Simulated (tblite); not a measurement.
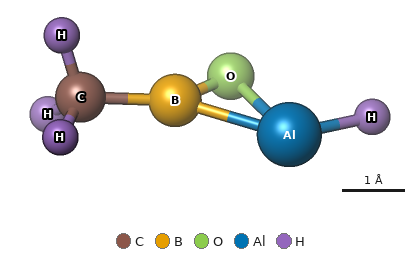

*The structure (ball-and-stick view, seen at a tilt). Sticks mark near contacts.*

Bond lengths as drawn: Al–B 2.02 Å, Al–H 1.55 Å, Al–O 1.89 Å, B–C 1.57 Å, B–O 1.28 Å and C–H 1.09 Å.

**Run report: CH4AlBO, energy and gradient calculation**

CH4AlBO, SMILES C[B]1[O][AlH]1, computed with GFN2-xTB, U-SCC (tblite 0.8.0).

The geometry comes from this level: GFN2-xTB.

## Input file (job.py)
```python
import json
import numpy as np
from tblite.interface import Calculator

symbols = ["C", "B", "O", "Al", "H", "H", "H", "H"]
numbers = np.array([6, 5, 8, 13, 1, 1, 1, 1])
positions = np.array([
    [-0.198900, 1.338960, -0.315780],
    [0.073470, -0.171510, -0.002460],
    [0.900990, -1.117370, -0.239150],
    [-0.381250, -1.927680, 0.887050],
    [0.551420, 1.962890, 0.165600],
    [-1.175440, 1.674030, 0.026990],
    [-0.136690, 1.527900, -1.385260],
    [0.366390, -3.287210, 0.863000],
]) / 0.529177210903

xtb = Calculator("GFN2-xTB", numbers, positions, charge=0, uhf=0)
xtb.set("verbosity", 0)
xtb.set("accuracy", 0.1)
xtb.add("spin-polarization", 1.0)
result = xtb.singlepoint()

print(f"Total energy: {result.get('energy') * 2625.4996:.8f} kJ/mol")
eps = np.atleast_2d(result.get("orbital-energies")) * 27.211386
occ = np.atleast_2d(result.get("orbital-occupations"))
filled = occ.sum(axis=0) if eps.shape[0] == 1 else occ[0]
homo = np.nonzero(filled > 0.5)[0].max()
print("  MO   occupation   energy/eV")
for i in range(max(0, homo - 4), min(eps.shape[1], homo + 5)):
    print(f"{i + 1:4d} {filled[i]:10.4f} {eps[0, i]:12.4f}")
mu = result.get("dipole") * 2.541746
print(f"|mu|: {np.linalg.norm(mu):.4f} D, components " + " ".join(f"{c:.4f}" for c in mu))
q = result.get("charges")
g = result.get("gradient")
print("atom     charge      dE/dx        dE/dy        dE/dz   (Eh/bohr)")
for i, s in enumerate(symbols):
    print(f"{s:<2}{i + 1:<3} {q[i]:9.4f} {g[i, 0]:12.7f} {g[i, 1]:12.7f} {g[i, 2]:12.7f}")
print(f"gradient norm {np.linalg.norm(g):.6f} Eh/bohr")
out = {k: np.asarray(result.get(k)).tolist() for k in ("energy", "gradient", "charges", "dipole", "orbital-energies", "orbital-occupations")}
out.update(symbols=symbols, positions=(positions * 0.529177210903).tolist())
json.dump(out, open("results.json", "w"))
```

Hardware: 1 thread of Intel Xeon @ 2.70GHz, 189 GiB of memory available, shared host.

Command:
```bash
python job.py
```

## Log
```
Total energy: -27676.76633141 kJ/mol
  MO   occupation   energy/eV
   6     1.0000     -12.9887
   7     1.0000     -12.7638
   8     1.0000     -12.4352
   9     1.0000     -11.3816
  10     1.0000      -8.8140
  11     0.0000      -6.6398
  12     0.0000      -6.0430
  13     0.0000      -5.1577
  14     0.0000      -4.1227
|mu|: 3.3469 D, components -2.1702 2.4695 0.6277
atom     charge      dE/dx        dE/dy        dE/dz   (Eh/bohr)
C 1     -0.1942   -0.0000733    0.0000179    0.0000144
B 2      0.3285   -0.0000646    0.0000151    0.0000125
O 3     -0.4183   -0.0000292   -0.0000976    0.0000826
Al4      0.2780    0.0001269    0.0000289   -0.0001215
H 5      0.0593    0.0000154   -0.0000119   -0.0000271
H 6      0.0518    0.0000534   -0.0000254   -0.0000012
H 7      0.0595    0.0000063    0.0000081    0.0000236
H 8     -0.1646   -0.0000348    0.0000649    0.0000166
gradient norm 0.000265 Eh/bohr
```

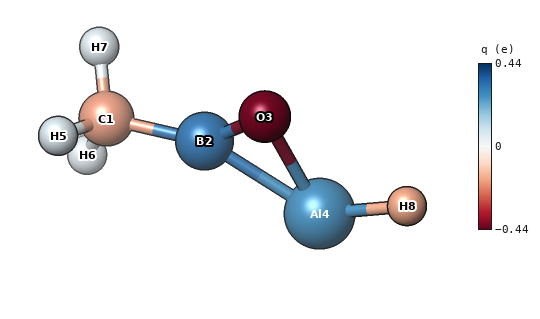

*Mulliken charges, as the colour of each atom (ball-and-stick view, seen at a tilt; atoms are numbered from 1 in the order of the input).*

By element: C −0.19, B +0.33, O −0.42, Al +0.28 and H −0.16 to +0.06 e.

## Summary

```tsv
quantity	value
outcome	converged
total energy	−10.541524 hartree
basis functions	25
largest force	0.009 eV/Å
HOMO	−8.81 eV
LUMO	−6.64 eV
dipole moment	3.35 D
peak memory	0.066 GiB
```

Run time: the tblite run behind this (8 atoms in its input) took 0.3 s (wall time) on one thread of Intel Xeon at 2.7 GHz. The machine was shared with other jobs.
